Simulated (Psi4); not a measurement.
# Single-point calculation of CHO₂

The run: single-point calculation of CHO₂, multiplicity 2, SMILES [O]C=O. Method and program: LDA0/cc-pVTZ, UKS (Psi4 1.11).

The geometry comes from this level: PBE0-D4/def2-TZVP.

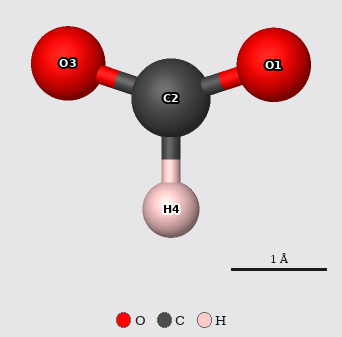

**Figure 1.** The structure as given in the input (ball-and-stick view, seen at a tilt; atoms are numbered from 1 in the order of the input). Bond lengths as drawn: C–H 1.17 Å and C–O 1.21 Å.

### The input (calc.inp)
```
memory 1600 mb

molecule system {
  0 2
  O     -1.139100     0.040200     0.481900
  C     -0.004500    -0.097700     0.071000
  O      1.014500    -0.755200     0.138000
  H      0.184800     0.752600    -0.711300
  units angstrom
}

set reference uks
set scf_type disk_df

E, wfn = energy("lda0/cc-pVTZ", return_wfn=True)
```

Launched with:
```bash
psi4 -i calc.inp -o calc.out -n 1
```

### What the program printed
```
Psi4 1.11 release

   => Loading Basis Set <=

    Name: CC-PVTZ
    Role: ORBITAL
    Keyword: BASIS

         ---------------------------------------------------------
                                   SCF
                              UKS Reference
                        1 Threads,   1525 MiB Core
         ---------------------------------------------------------

  ==> Geometry <==

    Molecular point group: c1
    Full point group: C1

    Geometry (in Angstrom), charge = 0, multiplicity = 2:

       Center              X                  Y                   Z               Mass
    ------------   -----------------  -----------------  -----------------  -----------------
         O           -1.097748504555     0.303553168640     0.258546543248    15.994914619570
         C            0.036851495445     0.165653168640    -0.152353456752    12.000000000000
         O            1.055851495445    -0.491846831360    -0.085353456752    15.994914619570
         H            0.226151495445     1.015953168640    -0.934653456752     1.007825032230

  Running in c1 symmetry.

  Rotational constants: A =      5.37930  B =      0.39115  C =      0.36464 [cm^-1]
  Rotational constants: A = 161267.31852  B =  11726.36545  C =  10931.49455 [MHz]
  Nuclear repulsion =   63.539037247941266

  Charge       = 0
  Multiplicity = 2
  Electrons    = 23
  Nalpha       = 12
  Nbeta        = 11

  ==> Algorithm <==

  SCF Algorithm Type is DISK_DF.
  DIIS enabled.
  MOM disabled.
  Fractional occupation disabled.
  Guess Type is SAD.
  Energy threshold   = 1.00e-06
  Density threshold  = 1.00e-06
  Integral threshold = 1.00e-12

  ==> Primary Basis <==

  Basis Set: CC-PVTZ
    Blend: CC-PVTZ
    Number of shells: 36
    Number of basis functions: 104
    Number of Cartesian functions: 120
    Spherical Harmonics?: true
    Max angular momentum: 3

  ==> DFT Potential <==

   => LibXC <=

    Version 7.1.2

   => Composite Functional: LDA0 <=

    LDA0 Exchange-Correlation Functional

    Deriv               =              1
    GGA                 =          FALSE
    Meta                =          FALSE

    Exchange Hybrid     =           TRUE
    MP2 Hybrid          =          FALSE

   => Exchange Functionals <=

    0.7500   Slater exchange

   => Exact (HF) Exchange <=

    0.2500               HF

   => Correlation Functionals <=

   => LibXC Density Thresholds  <==

    XC_HYB_LDA_XC_LDA0:  1.00E-15

   => Molecular Quadrature <=

    Radial Scheme          =       TREUTLER
    Pruning Scheme         =           NONE
    Nuclear Scheme         =       TREUTLER

    Blocking Scheme        =         OCTREE
    BS radius alpha        =              1
    Pruning alpha          =              1
    Radial Points          =             75
    Spherical Points       =            302
    Total Points           =          86994
    Total Blocks           =            710
    Max Points             =            256
    Max Functions          =            104
    Weights Tolerance      =       1.00E-15

   => Loading Basis Set <=

    Name: (CC-PVTZ AUX)
    Role: JKFIT
    Keyword: DF_BASIS_SCF

  ==> Integral Setup <==

  ==> DiskDFJK: Density-Fitted J/K Matrices <==

    J tasked:                  Yes
    K tasked:                  Yes
    wK tasked:                  No
    Integrals threads:           1
    Memory [MiB]:             1084
    Algorithm:                Core
    Integral Cache:           NONE
    Schwarz Cutoff:          1E-12
    Fitting Condition:       1E-10

   => Auxiliary Basis Set <=

  Basis Set: (CC-PVTZ AUX)
    Blend: CC-PVTZ-JKFIT
    Number of shells: 85
    Number of basis functions: 267
    Number of Cartesian functions: 323
    Spherical Harmonics?: true
    Max angular momentum: 4

  Cached 100.0% of DFT collocation blocks in 0.059 [GiB].

  Minimum eigenvalue in the overlap matrix is 2.6048807821E-03.
  Reciprocal condition number of the overlap matrix is 4.9110435539E-04.
    Using symmetric orthogonalization.

  ==> Pre-Iterations <==

  SCF Guess: Superposition of Atomic Densities via on-the-fly atomic UHF (no occupation information).

   -------------------------
    Irrep   Nso     Nmo
   -------------------------
     A        104     104
   -------------------------
    Total     104     104
   -------------------------

  ==> Iterations <==

                           Total Energy        Delta E     RMS |[F,P]|

   @DF-UKS iter SAD:  -187.43217917397769   -1.87432e+02   0.00000e+00
   @DF-UKS iter   1:  -187.72735804759412   -2.95179e-01   5.33068e-03 ADIIS/DIIS
   @DF-UKS iter   2:  -187.64067072718885    8.66873e-02   7.25937e-03 ADIIS/DIIS
   @DF-UKS iter   3:  -187.83400700001653   -1.93336e-01   9.06456e-04 ADIIS/DIIS
   @DF-UKS iter   4:  -187.83753497403652   -3.52797e-03   1.78145e-04 ADIIS/DIIS
   @DF-UKS iter   5:  -187.83770989131062   -1.74917e-04   3.61568e-05 DIIS
   @DF-UKS iter   6:  -187.83771990748625   -1.00162e-05   2.11677e-05 DIIS
   @DF-UKS iter   7:  -187.83771771175464    2.19573e-06   3.52236e-05 DIIS
   @DF-UKS iter   8:  -187.83772296314294   -5.25139e-06   2.97820e-06 DIIS
   @DF-UKS iter   9:  -187.83772306303354   -9.98906e-08   6.95209e-07 DIIS
  Energy and wave function converged.

  ==> Post-Iterations <==

   Electrons on quadrature grid:
      Nalpha   =   12.0000008860 ; deviation = 8.860e-07
      Nbeta    =   11.0000007506 ; deviation = 7.506e-07
      Ntotal   =   23.0000016366 ; deviation = 1.637e-06

   @Spin Contamination Metric:   5.852664342E-03
   @S^2 Expected:                7.500000000E-01
   @S^2 Observed:                7.558526643E-01
   @S   Expected:                5.000000000E-01
   @S   Observed:                5.000000000E-01

    Orbital Energies [Eh]
    ---------------------

    Alpha Occupied:

       1A    -19.165975     2A    -19.165940     3A    -10.313536
       4A     -1.164068     5A     -1.102097     6A     -0.650074
       7A     -0.553969     8A     -0.529218     9A     -0.506744
      10A     -0.387523    11A     -0.372128    12A     -0.342144

    Alpha Virtual:

      13A      0.001718    14A      0.053733    15A      0.140892
      16A      0.207509    17A      0.269583    18A      0.327005
      19A      0.345510    20A      0.421868    21A      0.484104
      22A      0.534281    23A      0.552024    24A      0.566973
      25A      0.583144    26A      0.605884    27A      0.683558
      28A      0.741806    29A      0.851337    30A      0.890334
      31A      0.924859    32A      0.932312    33A      1.108646
      34A      1.174334    35A      1.273965    36A      1.380778
      37A      1.426170    38A      1.433307    39A      1.469703
      40A      1.644720    41A      1.673096    42A      1.849395
      43A      1.979147    44A      2.037644    45A      2.044944
      46A      2.066016    47A      2.108619    48A      2.199665
      49A      2.390700    50A      2.438258    51A      2.532844
      52A      2.605477    53A      2.804847    54A      2.831801
      55A      2.849157    56A      2.942541    57A      2.962278
      58A      3.095799    59A      3.156527    60A      3.248003
      61A      3.309845    62A      3.347147    63A      3.499916
      64A      3.579002    65A      3.652298    66A      3.732460
      67A      3.827115    68A      3.952087    69A      4.031573
      70A      4.055377    71A      4.313927    72A      4.452413
      73A      4.452691    74A      4.604723    75A      4.620845
      76A      4.916938    77A      5.096370    78A      5.122062
      79A      5.168188    80A      5.172458    81A      5.239141
      82A      5.350984    83A      5.379250    84A      5.523696
      85A      5.762299    86A      5.937822    87A      6.083444
      88A      6.172475    89A      6.252802    90A      6.270395
      91A      6.299772    92A      6.342956    93A      6.465561
      94A      6.521113    95A      6.609820    96A      6.825548
      97A      6.852090    98A      6.853639    99A      6.866692
     100A      7.108091   101A      7.342635   102A      8.969411
     103A     12.131537   104A     13.146443

    Beta Occupied:

       1A    -19.153664     2A    -19.153630     3A    -10.315190
       4A     -1.141845     5A     -1.074672     6A     -0.606240
       7A     -0.536259     8A     -0.501203     9A     -0.499617
      10A     -0.357463    11A     -0.330322

    Beta Virtual:

      12A     -0.197038    13A      0.008917    14A      0.070153
      15A      0.150711    16A      0.215576    17A      0.270556
      18A      0.337453    19A      0.375267    20A      0.431421
      21A      0.494441    22A      0.549978    23A      0.556826
      24A      0.581493    25A      0.588169    26A      0.622519
      27A      0.698939    28A      0.746618    29A      0.863876
      30A      0.893224    31A      0.944851    32A      0.952174
      33A      1.120639    34A      1.185616    35A      1.299731
      36A      1.396421    37A      1.442330    38A      1.444748
      39A      1.483853    40A      1.661807    41A      1.687406
      42A      1.851844    43A      1.991620    44A      2.055468
      45A      2.056049    46A      2.067718    47A      2.124001
      48A      2.236977    49A      2.399624    50A      2.449392
      51A      2.535885    52A      2.621538    53A      2.815845
      54A      2.838700    55A      2.863080    56A      2.942332
      57A      2.967096    58A      3.127395    59A      3.162759
      60A      3.263281    61A      3.318139    62A      3.373548
      63A      3.528583    64A      3.602597    65A      3.687915
      66A      3.788183    67A      3.872357    68A      3.963883
      69A      4.049825    70A      4.064796    71A      4.344991
      72A      4.481619    73A      4.483865    74A      4.627289
      75A      4.657235    76A      4.929818    77A      5.115411
      78A      5.142473    79A      5.194843    80A      5.197238
      81A      5.266498    82A      5.360360    83A      5.389779
      84A      5.543817    85A      5.782658    86A      5.958223
      87A      6.095738    88A      6.199808    89A      6.276998
      90A      6.304689    91A      6.325861    92A      6.372493
      93A      6.487888    94A      6.533557    95A      6.635788
      96A      6.855976    97A      6.862756    98A      6.879651
      99A      6.880069   100A      7.124728   101A      7.357869
     102A      8.982815   103A     12.147193   104A     13.156969

    Final Occupation by Irrep:
              A
    DOCC [    11 ]
    SOCC [     1 ]
    NA   [    12 ]
    NB   [    11 ]

  @DF-UKS Final Energy:  -187.83772306303354

   => Energetics <=

    Nuclear Repulsion Energy =             63.5390372479412662
    One-Electron Energy =                -383.8701924406528860
    Two-Electron Energy =                 148.5537577311267796
    DFT Exchange-Correlation Energy =     -16.0603256014487208
    Empirical Dispersion Energy =           0.0000000000000000
    VV10 Nonlocal Energy =                  0.0000000000000000
    Total Energy =                       -187.8377230630335362

  UHF NO Occupations:
  HONO-2 :   10  A 1.9987895
  HONO-1 :   11  A 1.9987731
  HONO-0 :   12  A 1.0000000
  LUNO+0 :   13  A 0.0012269
  LUNO+1 :   14  A 0.0012105
  LUNO+2 :   15  A 0.0002250
  LUNO+3 :   16  A 0.0000874

Computation Completed

Properties will be evaluated at   0.000000,   0.000000,   0.000000 [a0]

Properties computed using the SCF density matrix

 Multipole Moments:

 ------------------------------------------------------------------------------------
     Multipole            Electronic (a.u.)      Nuclear  (a.u.)        Total (a.u.)
 ------------------------------------------------------------------------------------

 L = 1.  Multiply by 2.5417464519 to convert [e a0] to [Debye]
 Dipole X            :         -0.1091903            0.2118088            0.1026185
 Dipole Y            :         -0.4911840            0.9515203            0.4603363
 Dipole Z            :          0.4518424           -0.8753769           -0.4235345
 Magnitude           :                                                    0.6338939

 ------------------------------------------------------------------------------------

	total time  =          5 seconds =       0.08 minutes

    Psi4 run time: 0:00:05.30
```

### Key numbers

```tsv
quantity	value
outcome	converged
total energy	−187.837723 hartree
basis functions	104
⟨S²⟩	0.756
dipole moment	1.61 D
hardware	1 thread of Intel Xeon @ 2.90GHz (Ice Lake), 16 GiB of memory available, shared host
wall time	6.9 s
peak memory	0.3 GiB
```
